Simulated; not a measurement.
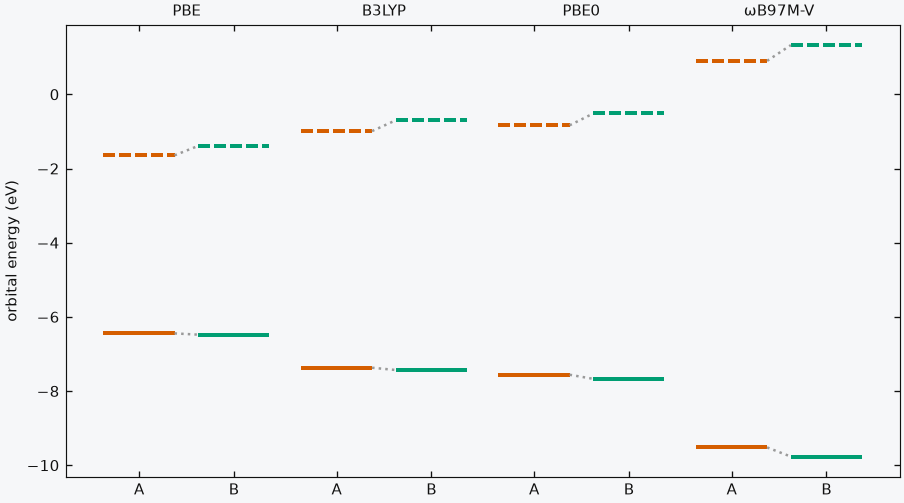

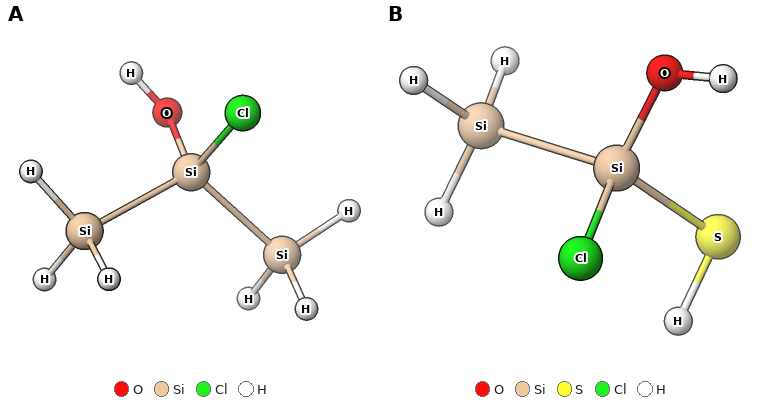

One change: A, Si₃H₇OCl (SMILES O[Si]([SiH3])([SiH3])Cl), becomes B, Si₂H₅SOCl (SMILES O[Si@@]([SiH3])(S)Cl). SiH₃ on Si is replaced by SH. HOMO (solid) and LUMO (dashed) computed in def2-TZVPP at PBE0-D4/def2-TZVP geometries, both minima by their frequencies, gas phase. Empty levels above zero depend strongly on the basis.

### What does the change do to HOMO and LUMO?

PBE: the HOMO falls by 0.03 eV, the LUMO rises by 0.25 eV, and the separation goes from 4.80 to 5.09 eV. B3LYP: the HOMO falls by 0.06 eV, the LUMO rises by 0.29 eV, and the separation goes from 6.38 to 6.73 eV. PBE0: the HOMO falls by 0.11 eV, the LUMO rises by 0.32 eV, and the separation goes from 6.73 to 7.16 eV. ωB97M-V: the HOMO falls by 0.25 eV, the LUMO rises by 0.42 eV, and the separation goes from 10.42 to 11.09 eV.

### Do the functionals agree on the effect?

They agree on the direction for both levels; the HOMO shift lies between −0.25 and −0.03 eV and the LUMO shift between 0.25 and 0.42 eV, while the separations themselves differ by up to 6.0 eV between functionals.
